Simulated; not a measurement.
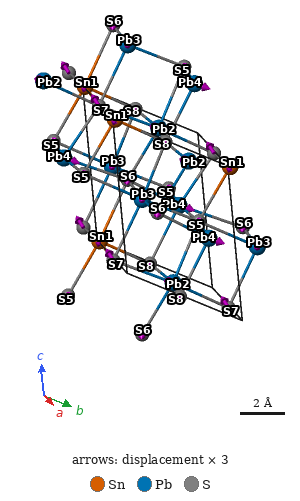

This is a relaxation of crystalline SnPb3S4 (a generated structure, set up in P1) (coarse preliminary run). The starting structure is drawn; purple arrows show the displacements (the part carried along by the change of the cell is left out), 3 times their true length.

A ball-and-stick model of the cell of the calculation, reduced to other axes, seen slightly off an axis. Lengths and directions refer to the drawn axes.

Level of theory: DFT PBE, scalar-relativistic, plane waves, PAW. Set-up: plane-wave cutoff 420 eV; k-point mesh 4 × 4 × 4; occupations gaussian; smearing width 0.2 eV; no spin polarisation; cell and atoms relaxed; force threshold 0.025 eV/Å; at most 60 steps.

**What happened in the run?**

After 5 accepted moves (6 points after the start) the energy has fallen by 0.327 eV per cell of the calculation. The largest force component goes from 0.96 to 0.008 eV/Å. Pressure: 1.72 GPa at the start and 0.02 GPa at the end. The SCF was repeated once at an unchanged geometry on a basis and grid sized afresh for the cell, which shifted the energy by 0.6 meV per cell of the calculation at most. The atom that moves furthest relative to the cell is Pb4 (0.28 Å roughly along [2 3 0]). By element the largest moves are Pb 0.28 Å, S 0.27 Å, Sn 0.11 Å. Cell: a 5.839 → 6.010 Å (+2.9 %), b 6.066 → 6.010 Å (−0.9 %), c 7.192 → 7.333 Å (+2.0 %), α 113.3° → 114.0°, β 113.1° → 114.1°, γ 90.6° → 90.1°. Volume +2.5 %. Among the contacts that change: Pb2–S8 2.638 → 2.984 Å, Sn1–S7 3.017 → 3.307 Å, Pb4–S6 3.267 → 2.994 Å, Pb4–S6 (another image) 2.812 → 3.019 Å. Bond angles that change, for instance: Pb2–S7–Pb4 100.6° → 89.3°, S5–Pb4–S7 90.8° → 82.9°, S5–Pb4–S7 83.9° → 91.8°. The space group stays P1 (No. 1).

The PBE cell relaxation behind this (8 atoms in its input) needed 67 s (wall time) on one thread of AMD EPYC 9R45 (Zen 5), with a peak memory of 0.68 GiB. The command was `dft run input.yaml --threads 1 --pin off --max-ram 2560MiB --backend cpu --events-out ev --progress --plain --runs-dir out`. The host was shared, and the program was a development build.
